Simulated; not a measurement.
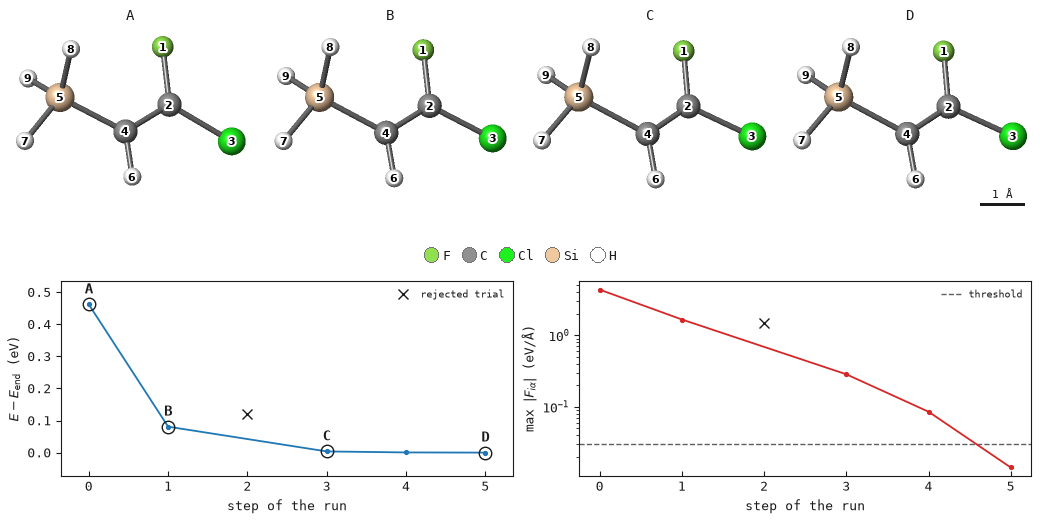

Frames of a relaxation of C2H4ClFSi (coarse preliminary run), marked on the history of the run. A ball-and-stick model, seen at a tilt.

The start comes from a force field.

Theory: RKS PBE-D4/def2-SVP. Set-up: force threshold 0.03 eV/Å; at most 200 steps.

What happens along the run?

The atom that moves furthest after the best rigid fit is Cl3 (0.13 Å). By element the largest moves are Cl 0.13 Å, F 0.11 Å, H 0.10 Å, C 0.07 Å, Si 0.05 Å. Some distances before and after: C4–Si5 1.773 → 1.880 Å, Si5–H9 1.419 → 1.504 Å, C2–C4 1.409 → 1.344 Å, F1–C2 1.385 → 1.338 Å. Bond angles that change, for instance: F1–C2–Cl3 120.2° → 111.5°, F1–C2–C4 117.8° → 122.3°, Cl3–C2–C4 122.0° → 126.2°. The energy falls by 0.462 eV in 4 accepted moves (5 points after the start). The largest force component goes from 4.4 to 0.014 eV/Å. The line search rejected the trial step at point 2 of the run, counted from 0. From step 0 to 1: F1 moves most (0.08 Å), energy −0.381 eV. From step 1 to 3: H6 moves most (0.05 Å), energy −0.077 eV. From step 3 to 5: Cl3 moves most (0.02 Å), energy −0.004 eV.

```csv
step,"E − E(0), eV","largest force component, eV/Å",note
0,0.0000,4.3581,
1,-0.3808,1.6662,
2,-0.3416,1.4727,rejected
3,-0.4580,0.2856,
4,-0.4611,0.0856,
5,-0.4617,0.0142,
```

The run behind this (9 atoms in its input) took 6.5 s (wall time) on 4 threads of Arm Neoverse V2. The command was `dft run in.yaml --threads 4 --pin off --events-out ev --progress --plain --max-ram 10444MiB`. The host was shared with other jobs. The program was a development build.
